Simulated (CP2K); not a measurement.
# BSiH2F2 (SMILES FB(F)[SiH2]) at IPEA1-xTB

What is the energy difference between two shapes of BSiH2F2 at IPEA1-xTB? 

The calculation is run with CP2K 2026.2.

4 further runs of the same task are left out: 2 that didn't finish, 2 set aside as unsound or not needed.

## 1. Starting point

BSiH2F2 has 6 atoms, charge 0, and is taken as a doublet. SMILES: `FB(F)[SiH2]`. The shape is that of a GFN2-xTB optimisation.

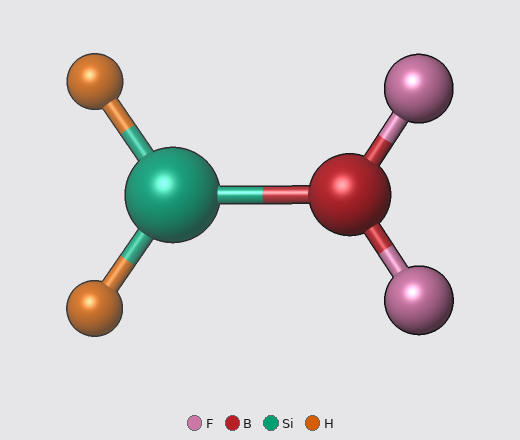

The structure, seen from a chosen angle (fluorine pink, boron red, silicon teal, hydrogen orange).

## 2. Energy and gradient at IPEA1-xTB

The input, job.inp:

```
&GLOBAL
  PROJECT_NAME job
  RUN_TYPE ENERGY_FORCE
  PRINT_LEVEL MEDIUM
&END GLOBAL
&FORCE_EVAL
  METHOD QS
  &DFT
    CHARGE 0
    MULTIPLICITY 2
    LSD T
    &QS
      METHOD XTB
      EPS_DEFAULT 1.0E-10
      &XTB
        GFN_TYPE TBLITE
        &TBLITE
          METHOD IPEA1
        &END TBLITE
        CHECK_ATOMIC_CHARGES F
      &END XTB
    &END QS
    &POISSON
      PERIODIC NONE
      POISSON_SOLVER ANALYTIC
    &END POISSON
    &SCF
      SCF_GUESS ATOMIC
      EPS_SCF 1.0E-06
      MAX_SCF 150
      ADDED_MOS 4
      &DIAGONALIZATION
        ALGORITHM STANDARD
      &END DIAGONALIZATION
      &MIXING
        METHOD DIRECT_P_MIXING
        ALPHA 0.4
      &END MIXING
      &SMEAR ON
        METHOD FERMI_DIRAC
        ELECTRONIC_TEMPERATURE [K] 300
      &END SMEAR
    &END SCF
    &PRINT
      &MOMENTS
        PERIODIC F
        REFERENCE COM
        MAX_MOMENT 1
      &END MOMENTS
      &MO ON
        ENERGIES T
        OCCUPATION_NUMBERS T
        NDIGITS 6
        &EACH
          QS_SCF 0
        &END EACH
        ADD_LAST NUMERIC
      &END MO
      &HIRSHFELD OFF
      &END HIRSHFELD
    &END PRINT
  &END DFT
  &SUBSYS
    &CELL
      ABC [angstrom] 18.3 19.9 19.2
      PERIODIC NONE
    &END CELL
    &COORD
      F      1.138830    -0.662010     1.575080
      B      0.528980    -0.732460     0.385910
      F      0.712660    -1.911280    -0.220160
      Si    -0.490810     0.686850    -0.361790
      H     -1.171950     0.637840    -1.650550
      H     -0.717730     1.981070     0.271500
    &END COORD
    &TOPOLOGY
      &CENTER_COORDINATES
      &END CENTER_COORDINATES
    &END TOPOLOGY
  &END SUBSYS
  &PRINT
    &FORCES ON
    &END FORCES
  &END PRINT
&END FORCE_EVAL
```

Launch:

```sh
OMP_NUM_THREADS=1 cp2k.psmp -i job.inp > job.out 2>&1
```

Log:

```text
CP2K| version string:                                       CP2K version 2026.2
[...]
 GLOBAL| Method name                                                        CP2K
[...]
 GLOBAL| Run type                                                   ENERGY_FORCE
[...]
                             - Atoms:                                          6
[...]
                             - Spherical basis functions:                     28
[...]
 Number of electrons:                                                         12
[...]
  *** SCF run converged in    13 steps ***
[...]
  Fermi energy:                                                -0.35935593013631
[...]
 TB_DIPOLE| Moment [Debye]         -1.29192114       1.80148917      -0.94876166
 TB_DIPOLE| Derivative [a.u.]       0.00000000       0.00000000       0.00000000
[...]
 ENERGY| Total FORCE_EVAL ( QS ) energy [hartree]            -15.423352634520080
 FORCES| Atomic forces [hartree/bohr]
 FORCES|   Atom     x               y               z               |f|
 FORCES|      1  2.20990515E-03  3.78686857E-03  6.96023065E-03   8.22610874E-03
 FORCES|      2  2.05677440E-03 -3.04631691E-03  1.80887245E-03   4.09663120E-03
 FORCES|      3 -8.89180077E-04 -5.47935458E-03 -6.23519808E-03   8.34815326E-03
 FORCES|      4 -1.03195957E-02  1.42074199E-02 -7.46214153E-03   1.90795281E-02
 FORCES|      5  5.22924808E-03  5.46738283E-04  9.96753251E-03   1.12692352E-02
 FORCES|      6  1.71284815E-03 -1.00153552E-02 -5.03929600E-03   1.13417677E-02
 FORCES| Sum    -2.51534904E-17  1.23165367E-16  9.97465999E-17
 FORCES| Total atomic force                                       1.60473642E-16
[...]
```

Run time: 0.28 s. Hardware: 1 thread of Arm Neoverse V1, shared host.

## 3. The distorted shape at the same level

The input, gas.inp:

```
&GLOBAL
    PROJECT_NAME gas
    RUN_TYPE ENERGY_FORCE
    PRINT_LEVEL MEDIUM
&END
&FORCE_EVAL
    METHOD QUICKSTEP
    &DFT
        MULTIPLICITY 2
        LSD T
        &QS
            METHOD XTB
            EPS_DEFAULT 1.0E-10
            &XTB
                GFN_TYPE TBLITE
                &TBLITE
                    METHOD IPEA1
                &END
                CHECK_ATOMIC_CHARGES F
            &END
        &END
        &POISSON
            PERIODIC NONE
            POISSON_SOLVER ANALYTIC
        &END
        &SCF
            SCF_GUESS ATOMIC
            EPS_SCF 1.0E-06
            MAX_SCF 150
            ADDED_MOS 4
            &DIAGONALIZATION
                ALGORITHM STANDARD
            &END
            &MIXING
                METHOD DIRECT_P_MIXING
                ALPHA 0.4
            &END
            &SMEAR ON
                METHOD FERMI_DIRAC
                ELECTRONIC_TEMPERATURE [K] 300
            &END
        &END
        &PRINT
            &MOMENTS
                PERIODIC F
                REFERENCE COM
                MAX_MOMENT 1
            &END
            &MO ON
                ENERGIES T
                OCCUPATION_NUMBERS T
                NDIGITS 6
                &EACH
                    QS_SCF 0
                &END
                ADD_LAST NUMERIC
            &END
            &HIRSHFELD OFF
            &END
        &END
    &END
    &SUBSYS
        &CELL
            ABC 18.4 19.9 19.3
            PERIODIC NONE
        &END
        &COORD
            F      1.225112    -0.713662     1.637708
            B      0.503529    -0.810441     0.386350
            F      0.673416    -1.935305    -0.184095
            Si    -0.505990     0.666364    -0.374840
            H     -1.182439     0.748933    -1.614469
            H     -0.689050     2.000284     0.247296
        &END
        &TOPOLOGY
            &CENTER_COORDINATES
            &END
        &END
    &END
    &PRINT
        &FORCES ON
        &END
    &END
&END
```

Launch:

```sh
OMP_NUM_THREADS=1 cp2k.psmp gas.inp > gas.out
```

Log:

```text
CP2K| version string:                                       CP2K version 2026.2
[...]
 GLOBAL| Method name                                                        CP2K
[...]
 GLOBAL| Run type                                                   ENERGY_FORCE
[...]
                             - Atoms:                                          6
[...]
                             - Spherical basis functions:                     28
[...]
 Number of electrons:                                                         12
[...]
  *** SCF run converged in    12 steps ***
[...]
  Fermi energy:                                                -0.35870878103209
[...]
 TB_DIPOLE| Moment [Debye]         -1.53439179       1.52288331      -1.52823925
 TB_DIPOLE| Derivative [a.u.]       0.00000000       0.00000000       0.00000000
[...]
 ENERGY| Total FORCE_EVAL ( QS ) energy [hartree]            -15.411462920201602
 FORCES| Atomic forces [hartree/bohr]
 FORCES|   Atom     x               y               z               |f|
 FORCES|      1 -3.08692227E-02  5.63909431E-04 -4.76927317E-02   5.68139380E-02
 FORCES|      2  1.38436433E-02  6.85275731E-02  6.61645781E-02   9.62570835E-02
 FORCES|      3  7.23854890E-03 -5.78242072E-02 -2.91104467E-02   6.51417964E-02
 FORCES|      4  8.90688944E-03  1.18364924E-02  2.36723892E-02   2.79252080E-02
 FORCES|      5 -3.19419115E-03 -4.67689233E-03 -8.10847406E-03   9.89057787E-03
 FORCES|      6  4.07433216E-03 -1.84268754E-02 -4.92531487E-03   1.95040674E-02
 FORCES| Sum    -3.03576608E-17 -2.18575158E-16  7.45931095E-17
 FORCES| Total atomic force                                       2.32939518E-16
[...]
```

Run time: 0.29 s. Hardware: 1 thread of Arm Neoverse V1, shared host.

## 4. Outcome

At IPEA1-xTB:

| quantity | value |
| --- | --- |
| first shape: total energy | -15.42335 Eh |
| first shape: dipole moment (from atomic charges alone) | 2.41 D |
| first shape: HOMO energy (highest over α and β) | -10.01 eV |
| first shape: LUMO energy (lowest over α and β) | -9.55 eV |
| first shape: largest force on an atom | 0.981 eV/Å |
| distorted shape: total energy | -15.41146 Eh |
| distorted shape: dipole moment (from atomic charges alone) | 2.65 D |
| distorted shape: HOMO energy (highest over α and β) | -9.99 eV |
| distorted shape: LUMO energy (lowest over α and β) | -9.53 eV |
| distorted shape: largest force on an atom | 4.950 eV/Å |
| energy change with the atoms displaced | 0.324 eV |

What this shows: With the atoms displaced the energy rises by 0.32 eV (31.2 kJ/mol). The first shape isn't relaxed at this level, so the change isn't measured from a minimum. The largest force (first shape) is 0.98 eV/Å: the shape isn't a stationary point for this species at this level. The dipole (first shape) comes from point charges on the atoms alone, without atomic dipoles, so it is partial. The dipole (distorted shape) comes from point charges on the atoms alone, without atomic dipoles, so it is partial.
